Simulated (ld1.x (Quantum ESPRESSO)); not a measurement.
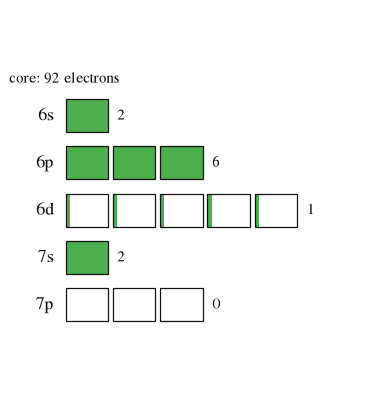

The valence shells of the reference configuration: a box for each of the 2l + 1 orbitals, shaded by the share of the shell that is filled, with the electron count at the right.

## Pseudopotential generation for Lr (part 1 of 2)

Lawrencium (Lr, Z = 103), core [Xe] 4f14 5d10 5f14, reference valence 6s2 6p6 6d1 7s2 7p0, valence charge 11. Computed at this level: PAW potential, PBE, fully relativistic, made with ld1.x (Quantum ESPRESSO) 7.5.

### Input
```
 &input
   title='Lr', zed=103., rel=2, dft='PBE', iswitch=3,
   config='[Rn] 5f14 6d1 7s2 7p0', rel_dist='average',
   nld=5, rlderiv=3.35, eminld=-7.0, emaxld=5.0, deld=0.02
 /
 &inputp
   pseudotype=3, lpaw=.true., tm=.true., lloc=-1, rcloc=2.65,
   nlcc=.false.,
   which_augfun='BESSEL', rmatch_augfun=1.60,
   file_pseudopw='Lr.UPF', file_wfcaegen='ae.wfc', file_wfcncgen='nc.wfc', file_beta='beta', file_chi='chi', file_wfcusgen='us.wfc'
 /
6
6S  1  0   2.00   0.00  1.50  1.98  0.0
7S  2  0   2.00   0.00  1.50  1.98  0.0
6P  2  1   6.00   0.00  2.05  2.75  0.0
7P  3  1   0.00   0.00  2.05  2.75  0.0
6D  3  2   1.00   0.00  2.30  3.10  0.0
6D  3  2   0.00   1.25  2.30  3.10  0.0
 &test
   configts(1)='6s2 6p6 6d1 7s2 7p0'
 /
```

### Input of the test run
```
 &input
   title='Lr', zed=103., rel=2, dft='PBE', iswitch=2,
   config='[Rn] 5f14 6d1 7s2 7p0', rel_dist='average'
 /
 &test
   file_pseudo='Lr.UPF', nconf=8,
   configts(1)='6s2 6p6 6d1 7s2 7p0',
   configts(2)='6s2 6p6 6d1 7s1 7p0',
   configts(3)='6s2 6p6 6d1 7s0 7p0',
   configts(4)='6s2 6p6 6d0 7s0 7p0',
   configts(5)='6s1 6p6 6d1 7s2 7p0',
   configts(6)='6s2 6p6 6d2 7s1 7p0',
   configts(7)='6s2 6p6 6d0 7s2 7p0',
   configts(8)='6s2 6p6 6d1 7s1.5 7p0'
 /
```

Run as:
```bash
ld1.x < Lr.in > Lr.out
```

### The program's output
```
     Program LD1 v.7.5
 classical turning point too close to mesh           7           0          -1
 classical turning point too close to mesh           7           1           1
 classical turning point too close to mesh           7           1          -2
     --------------------------- All-electron run ----------------------------

     Lr
     dirac relativistic calculation

     atomic number is103.00
     dft =PBE   lsd =0 sic =0 latt =0  beta=0.20 tr2=1.0E-14
     Exchange-correlation= PBE
                           (   1   4   3   4   0   0   0)
     mesh =1301 r(mesh) = 101.01520 a.u. xmin = -7.00 dx = 0.01250
     1 Ry =  13.60569312 eV, c = 137.03599908

     n l j   nl                  e(Ry)          e(Ha)          e(eV)
     Spin orbit split results
     1 0 0.5 1S 1( 2.00)    -11307.6087     -5653.8043   -153847.8538
     2 0 0.5 2S 1( 2.00)     -2208.8259     -1104.4129    -30052.6071
     2 1 0.5 2P 1( 2.00)     -2135.3697     -1067.6848    -29053.1845
     2 1 1.5 2P 1( 4.00)     -1632.1744      -816.0872    -22206.8642
     3 0 0.5 3S 1( 2.00)      -576.6165      -288.3083     -7845.2676
     3 1 0.5 3P 1( 2.00)      -543.6368      -271.8184     -7396.5557
     3 1 1.5 3P 1( 4.00)      -424.2792      -212.1396     -5772.6120
     4 0 0.5 4S 1( 2.00)      -156.1030       -78.0515     -2123.8892
     4 1 0.5 4P 1( 2.00)      -140.8476       -70.4238     -1916.3287
     4 1 1.5 4P 1( 4.00)      -108.0168       -54.0084     -1469.6429
     3 2 1.5 3D 1( 4.00)      -375.2987      -187.6493     -5106.1988
     3 2 2.5 3D 1( 6.00)      -352.9974      -176.4987     -4802.7748
     5 0 0.5 5S 1( 2.00)       -36.4956       -18.2478      -496.5476
     5 1 0.5 5P 1( 2.00)       -30.1224       -15.0612      -409.8358
     5 1 1.5 5P 1( 4.00)       -21.4047       -10.7024      -291.2260
     4 2 1.5 4D 1( 4.00)       -84.8277       -42.4138     -1154.1390
     4 2 2.5 4D 1( 6.00)       -79.1256       -39.5628     -1076.5586
     6 0 0.5 6S 1( 2.00)        -5.1782        -2.5891       -70.4528
     5 2 1.5 5D 1( 4.00)       -12.3056        -6.1528      -167.4262
     5 2 2.5 5D 1( 6.00)       -11.0338        -5.5169      -150.1228
     4 3 2.5 4F 1( 6.00)       -48.5722       -24.2861      -660.8579
     4 3 3.5 4F 1( 8.00)       -46.9606       -23.4803      -638.9318
     6 1 0.5 6P 1( 2.00)        -3.2490        -1.6245       -44.2044
     6 1 1.5 6P 1( 4.00)        -1.8977        -0.9489       -25.8196
     5 3 2.5 5F 1( 6.00)        -0.9462        -0.4731       -12.8733
     5 3 3.5 5F 1( 8.00)        -0.7516        -0.3758       -10.2265
     6 2 1.5 6D 1( 0.40)        -0.1265        -0.0632        -1.7206
     6 2 2.5 6D 1( 0.60)        -0.0809        -0.0404        -1.1005
     7 0 0.5 7S 1( 2.00)        -0.3827        -0.1913        -5.2064
     7 1 0.5 7P 1( 0.00)        -0.1308        -0.0654        -1.7796
     7 1 1.5 7P 1( 0.00)        -0.0703        -0.0352        -0.9567
     Averaged results
     1 0     1S 1( 2.00)    -11307.6087     -5653.8043   -153847.8538
     2 0     2S 1( 2.00)     -2208.8259     -1104.4129    -30052.6071
     2 1     2P 1( 6.00)     -1799.9062      -899.9531    -24488.9710
     3 0     3S 1( 2.00)      -576.6165      -288.3083     -7845.2676
     3 1     3P 1( 6.00)      -464.0650      -232.0325     -6313.9266
     4 0     4S 1( 2.00)      -156.1030       -78.0515     -2123.8892
     4 1     4P 1( 6.00)      -118.9604       -59.4802     -1618.5382
     3 2     3D 1(10.00)      -361.9179      -180.9590     -4924.1444
     5 0     5S 1( 2.00)       -36.4956       -18.2478      -496.5476
     5 1     5P 1( 6.00)       -24.3106       -12.1553      -330.7626
     4 2     4D 1(10.00)       -81.4064       -40.7032     -1107.5908
     6 0     6S 1( 2.00)        -5.1782        -2.5891       -70.4528
     5 2     5D 1(10.00)       -11.5425        -5.7713      -157.0442
     4 3     4F 1(14.00)       -47.6513       -23.8256      -648.3287
     6 1     6P 1( 6.00)        -2.3481        -1.1741       -31.9479
     5 3     5F 1(14.00)        -0.8350        -0.4175       -11.3608
     6 2     6D 1( 1.00)        -0.0991        -0.0496        -1.3485
     7 0     7S 1( 2.00)        -0.3827        -0.1913        -5.2064
     7 1     7P 1( 0.00)        -0.0905        -0.0452        -1.2310

     final scf error:  4.5E-15 reached in  29 iterations

     Etot =  -75571.020956 Ry,  -37785.510478 Ha,-1028196.120116 eV

     Ekin =  100509.306343 Ry,   50254.653172 Ha, 1367498.778112 eV
     Encl = -202560.661267 Ry, -101280.330634 Ha,-2755978.195996 eV
     Eh   =   27671.268486 Ry,   13835.634243 Ha,  376486.787349 eV
     Exc  =   -1190.934518 Ry,    -595.467259 Ha,  -16203.489581 eV

     normalization and overlap integrals

     s(1S/1S) =  1.000000  <r> =   0.0114  <r2> =    0.0002  r(max) =   0.0064
     s(2S/2S) =  1.000000  <r> =   0.0469  <r2> =    0.0027  r(max) =   0.0399
     s(2P/2P) =  1.000000  <r> =   0.0373  <r2> =    0.0018  r(max) =   0.0284
     s(2P/2P) =  1.000000  <r> =   0.0492  <r2> =    0.0030  r(max) =   0.0384
     s(3S/3S) =  1.000000  <r> =   0.1231  <r2> =    0.0175  r(max) =   0.1154
     s(3P/3P) =  1.000000  <r> =   0.1149  <r2> =    0.0156  r(max) =   0.1057
     s(3P/3P) =  1.000000  <r> =   0.1361  <r2> =    0.0216  r(max) =   0.1259
     s(4S/4S) =  1.000000  <r> =   0.2651  <r2> =    0.0795  r(max) =   0.2535
     s(4P/4P) =  1.000000  <r> =   0.2619  <r2> =    0.0783  r(max) =   0.2504
     s(4P/4P) =  1.000000  <r> =   0.3018  <r2> =    0.1035  r(max) =   0.2873
     s(3D/3D) =  1.000000  <r> =   0.1165  <r2> =    0.0159  r(max) =   0.0968
     s(3D/3D) =  1.000000  <r> =   0.1225  <r2> =    0.0175  r(max) =   0.1018
     s(5S/5S) =  1.000000  <r> =   0.5351  <r2> =    0.3204  r(max) =   0.5170
     s(5P/5P) =  1.000000  <r> =   0.5499  <r2> =    0.3399  r(max) =   0.5235
     s(5P/5P) =  1.000000  <r> =   0.6330  <r2> =    0.4501  r(max) =   0.6007
     s(4D/4D) =  1.000000  <r> =   0.2947  <r2> =    0.1000  r(max) =   0.2733
     s(4D/4D) =  1.000000  <r> =   0.3059  <r2> =    0.1075  r(max) =   0.2837
     s(6S/6S) =  1.000000  <r> =   1.1740  <r2> =    1.5418  r(max) =   1.0674
     s(5D/5D) =  1.000000  <r> =   0.6869  <r2> =    0.5360  r(max) =   0.6315
     s(5D/5D) =  1.000000  <r> =   0.7147  <r2> =    0.5804  r(max) =   0.6556
     s(4F/4F) =  1.000000  <r> =   0.2873  <r2> =    0.0957  r(max) =   0.2382
     s(4F/4F) =  1.000000  <r> =   0.2926  <r2> =    0.0991  r(max) =   0.2412
     s(6P/6P) =  1.000000  <r> =   1.3035  <r2> =    1.9154  r(max) =   1.1506
     s(6P/6P) =  1.000000  <r> =   1.5954  <r2> =    2.8827  r(max) =   1.3879
     s(5F/5F) =  1.000000  <r> =   0.9785  <r2> =    1.1690  r(max) =   0.7522
     s(5F/5F) =  1.000000  <r> =   1.0151  <r2> =    1.2685  r(max) =   0.7713
     s(6D/6D) =  1.000000  <r> =   3.0666  <r2> =   11.8919  r(max) =   2.0193
     s(6D/6D) =  1.000000  <r> =   3.5420  <r2> =   16.1627  r(max) =   2.2317
     s(7S/7S) =  1.000000  <r> =   3.4735  <r2> =   13.7434  r(max) =   2.9016
     s(7P/7P) =  1.000000  <r> =   4.8214  <r2> =   27.1226  r(max) =   3.8201
     s(7P/7P) =  1.000000  <r> =   6.2257  <r2> =   45.3759  r(max) =   4.8441

     ------------------------ End of All-electron run ------------------------

     --------------------- Generating PAW atomic setup --------------------

      Generating local potential from pseudized AE potential:
      Matching radius rcloc =   2.6500

      Local pseudo, rcloc= 2.625 Estimated cut-off energy=     3.60 Ry

      Computing core charge for PAW:

       r > 1.12 : true rho core
       r < 1.12 : rho core = a sin(br)/r    a=  25.03  b=   2.32

      Integrated core pseudo-charge :  17.78

     Fully relativistic calculation: |psi|^2

     Wfc 6S LC norm =  0.99953533 SC norm =  0.00046467 missing  0.00000000
     Speed at rcutus      0.581 a.u.,  v/c =  0.004243,  (v/c)^2 = -0.00001801

     Wfc 7S LC norm =  0.99995359 SC norm =  0.00004479 missing  0.00000162
     Speed at rcutus      0.571 a.u.,  v/c =  0.004168,  (v/c)^2 =  0.00001737

     Wfc 6P LC norm =  0.99962682 SC norm =  0.00037317 missing  0.00000000
     Speed at rcutus      0.214 a.u.,  v/c =  0.001565,  (v/c)^2 = -0.00000245

     Wfc 6P LC norm =  0.99975462 SC norm =  0.00024529 missing  0.00000008
     Speed at rcutus      0.281 a.u.,  v/c =  0.002047,  (v/c)^2 = -0.00000419

     Wfc 7P LC norm =  0.99997789 SC norm =  0.00002197 missing  0.00000013
     Speed at rcutus      0.382 a.u.,  v/c =  0.002788,  (v/c)^2 =  0.00000777

     Wfc 7P LC norm =  0.99998688 SC norm =  0.00001116 missing  0.00000196
     Speed at rcutus      0.217 a.u.,  v/c =  0.001581,  (v/c)^2 =  0.00000250

     Wfc 6D LC norm =  0.99993163 SC norm =  0.00006833 missing  0.00000004
     Speed at rcutus      0.392 a.u.,  v/c =  0.002862,  (v/c)^2 =  0.00000819

     Wfc 6D LC norm =  0.99994832 SC norm =  0.00004859 missing  0.00000309
     Speed at rcutus      0.406 a.u.,  v/c =  0.002961,  (v/c)^2 =  0.00000877
      Wfc-us  6S rcutus= 1.994  Estimated cut-off energy=    14.24 Ry
      Wfc-us  7S rcutus= 1.994  Estimated cut-off energy=    28.66 Ry
      Wfc-us  6P rcutus= 2.760  Estimated cut-off energy=    11.90 Ry
      Wfc-us  6P rcutus= 2.760  Estimated cut-off energy=    11.40 Ry
      Wfc-us  7P rcutus= 2.760  Estimated cut-off energy=     9.12 Ry
      Wfc-us  7P rcutus= 2.760  Estimated cut-off energy=    21.27 Ry
      Wfc-us  6D rcutus= 3.128  Estimated cut-off energy=    11.69 Ry
      Wfc-us  6D rcutus= 3.128  Estimated cut-off energy=    11.57 Ry
      Wfc-us  6D rcutus= 3.128  Estimated cut-off energy=    21.62 Ry
      Wfc-us  6D rcutus= 3.128  Estimated cut-off energy=    21.08 Ry

     Required augmentation: BESSEL   radius:    1.600000
     Suggested rho cutoff for augmentation:  38.19 Ry

     Estimated PAW energy =-1255.461563 Ryd

     The PAW screened D coefficients
    -0.21239     0.92839     0.00000     0.00000     0.00000     0.00000
     0.00000     0.00000     0.00000     0.00000
     0.92839     0.25045     0.00000     0.00000     0.00000     0.00000
     0.00000     0.00000     0.00000     0.00000
     0.00000     0.00000    -2.85304     0.00000    -0.29450     0.00000
     0.00000     0.00000     0.00000     0.00000
     0.00000     0.00000     0.00000    -1.02921     0.00000     0.16663
     0.00000     0.00000     0.00000     0.00000
     0.00000     0.00000    -0.29450     0.00000     0.08548     0.00000
     0.00000     0.00000     0.00000     0.00000
     0.00000     0.00000     0.00000     0.16663     0.00000    -0.05490
     0.00000     0.00000     0.00000     0.00000
     0.00000     0.00000     0.00000     0.00000     0.00000     0.00000
    -0.13894     0.00000    -0.02602     0.00000
     0.00000     0.00000     0.00000     0.00000     0.00000     0.00000
     0.00000    -0.07688     0.00000    -0.00458
     0.00000     0.00000     0.00000     0.00000     0.00000     0.00000
    -0.02602     0.00000    -0.75021     0.00000
     0.00000     0.00000     0.00000     0.00000     0.00000     0.00000
     0.00000    -0.00458     0.00000    -0.41133

     The PAW descreened D coefficients (US)
    -0.85212    -0.61576     0.00000     0.00000     0.00000     0.00000
     0.00000     0.00000     0.00000     0.00000
    -0.61576    -0.78785     0.00000     0.00000     0.00000     0.00000
     0.00000     0.00000     0.00000     0.00000
     0.00000     0.00000     3.59158     0.00000     1.09520     0.00000
     0.00000     0.00000     0.00000     0.00000
     0.00000     0.00000     0.00000     2.23707     0.00000    -0.84548
     0.00000     0.00000     0.00000     0.00000
     0.00000     0.00000     1.09520     0.00000     0.16854     0.00000
     0.00000     0.00000     0.00000     0.00000
     0.00000     0.00000     0.00000    -0.84548     0.00000    -1.09939
     0.00000     0.00000     0.00000     0.00000
     0.00000     0.00000     0.00000     0.00000     0.00000     0.00000
     1.19768     0.00000    -0.53637     0.00000
     0.00000     0.00000     0.00000     0.00000     0.00000     0.00000
     0.00000     0.75098     0.00000    -0.21545
     0.00000     0.00000     0.00000     0.00000     0.00000     0.00000
    -0.53637     0.00000    -3.50522     0.00000
     0.00000     0.00000     0.00000     0.00000     0.00000     0.00000
     0.00000    -0.21545     0.00000    -2.05579

     ------------------- End of pseudopotential generation -------------------

 classical turning point too close to mesh           7           0          -1
 classical turning point too close to mesh           7           1           1
 classical turning point too close to mesh           7           1          -2
     --------------------------- All-electron run ----------------------------

     Lr
     dirac relativistic calculation

     atomic number is103.00
     dft = SLA  PW   PBX  PBC   lsd =0 sic =0 latt =0  beta=0.20 tr2=1.0E-14
     Exchange-correlation=  SLA  PW   PBX  PBC
                           (   1   4   3   4   0   0   0)
     mesh =1301 r(mesh) = 101.01520 a.u. xmin = -7.00 dx = 0.01250
     1 Ry =  13.60569312 eV, c = 137.03599908

     n l j   nl                  e(Ry)          e(Ha)          e(eV)
     Spin orbit split results
     1 0 0.5 1S 1( 2.00)    -11307.6087     -5653.8043   -153847.8538
     2 0 0.5 2S 1( 2.00)     -2208.8259     -1104.4129    -30052.6071
     2 1 0.5 2P 1( 2.00)     -2135.3697     -1067.6848    -29053.1845
     2 1 1.5 2P 1( 4.00)     -1632.1744      -816.0872    -22206.8642
     3 0 0.5 3S 1( 2.00)      -576.6165      -288.3083     -7845.2676
     3 1 0.5 3P 1( 2.00)      -543.6368      -271.8184     -7396.5557
     3 1 1.5 3P 1( 4.00)      -424.2792      -212.1396     -5772.6120
     4 0 0.5 4S 1( 2.00)      -156.1030       -78.0515     -2123.8892
     4 1 0.5 4P 1( 2.00)      -140.8476       -70.4238     -1916.3287
     4 1 1.5 4P 1( 4.00)      -108.0168       -54.0084     -1469.6429
     3 2 1.5 3D 1( 4.00)      -375.2987      -187.6493     -5106.1988
     3 2 2.5 3D 1( 6.00)      -352.9974      -176.4987     -4802.7748
     5 0 0.5 5S 1( 2.00)       -36.4956       -18.2478      -496.5476
     5 1 0.5 5P 1( 2.00)       -30.1224       -15.0612      -409.8358
     5 1 1.5 5P 1( 4.00)       -21.4047       -10.7024      -291.2260
     4 2 1.5 4D 1( 4.00)       -84.8277       -42.4138     -1154.1390
     4 2 2.5 4D 1( 6.00)       -79.1256       -39.5628     -1076.5586
     6 0 0.5 6S 1( 2.00)        -5.1782        -2.5891       -70.4528
     5 2 1.5 5D 1( 4.00)       -12.3056        -6.1528      -167.4262
     5 2 2.5 5D 1( 6.00)       -11.0338        -5.5169      -150.1228
     4 3 2.5 4F 1( 6.00)       -48.5722       -24.2861      -660.8579
     4 3 3.5 4F 1( 8.00)       -46.9606       -23.4803      -638.9318
     6 1 0.5 6P 1( 2.00)        -3.2490        -1.6245       -44.2044
     6 1 1.5 6P 1( 4.00)        -1.8977        -0.9489       -25.8196
     5 3 2.5 5F 1( 6.00)        -0.9462        -0.4731       -12.8733
     5 3 3.5 5F 1( 8.00)        -0.7516        -0.3758       -10.2265
     6 2 1.5 6D 1( 0.40)        -0.1265        -0.0632        -1.7206
     6 2 2.5 6D 1( 0.60)        -0.0809        -0.0404        -1.1005
     7 0 0.5 7S 1( 2.00)        -0.3827        -0.1913        -5.2064
     7 1 0.5 7P 1( 0.00)        -0.1308        -0.0654        -1.7796
     7 1 1.5 7P 1( 0.00)        -0.0703        -0.0352        -0.9567
     Averaged results
     1 0     1S 1( 2.00)    -11307.6087     -5653.8043   -153847.8538
     2 0     2S 1( 2.00)     -2208.8259     -1104.4129    -30052.6071
     2 1     2P 1( 6.00)     -1799.9062      -899.9531    -24488.9710
     3 0     3S 1( 2.00)      -576.6165      -288.3083     -7845.2676
     3 1     3P 1( 6.00)      -464.0650      -232.0325     -6313.9266
     4 0     4S 1( 2.00)      -156.1030       -78.0515     -2123.8892
     4 1     4P 1( 6.00)      -118.9604       -59.4802     -1618.5382
     3 2     3D 1(10.00)      -361.9179      -180.9590     -4924.1444
     5 0     5S 1( 2.00)       -36.4956       -18.2478      -496.5476
     5 1     5P 1( 6.00)       -24.3106       -12.1553      -330.7626
     4 2     4D 1(10.00)       -81.4064       -40.7032     -1107.5908
     6 0     6S 1( 2.00)        -5.1782        -2.5891       -70.4528
     5 2     5D 1(10.00)       -11.5425        -5.7713      -157.0442
     4 3     4F 1(14.00)       -47.6513       -23.8256      -648.3287
     6 1     6P 1( 6.00)        -2.3481        -1.1741       -31.9479
     5 3     5F 1(14.00)        -0.8350        -0.4175       -11.3608
     6 2     6D 1( 1.00)        -0.0991        -0.0496        -1.3485
     7 0     7S 1( 2.00)        -0.3827        -0.1913        -5.2064
     7 1     7P 1( 0.00)        -0.0905        -0.0452        -1.2310

     final scf error:  4.5E-15 reached in  29 iterations

     Etot =  -75571.020956 Ry,  -37785.510478 Ha,-1028196.120116 eV

     Ekin =  100509.306343 Ry,   50254.653172 Ha, 1367498.778112 eV
     Encl = -202560.661267 Ry, -101280.330634 Ha,-2755978.195996 eV
     Eh   =   27671.268486 Ry,   13835.634243 Ha,  376486.787349 eV
     Exc  =   -1190.934518 Ry,    -595.467259 Ha,  -16203.489581 eV

     normalization and overlap integrals
```

(Continued in part 2.) Outcome of the run: generated; ld1.x warns of wrong node counts.

The calculation behind this took 2.8 s (wall time) on one thread (processor not recorded).
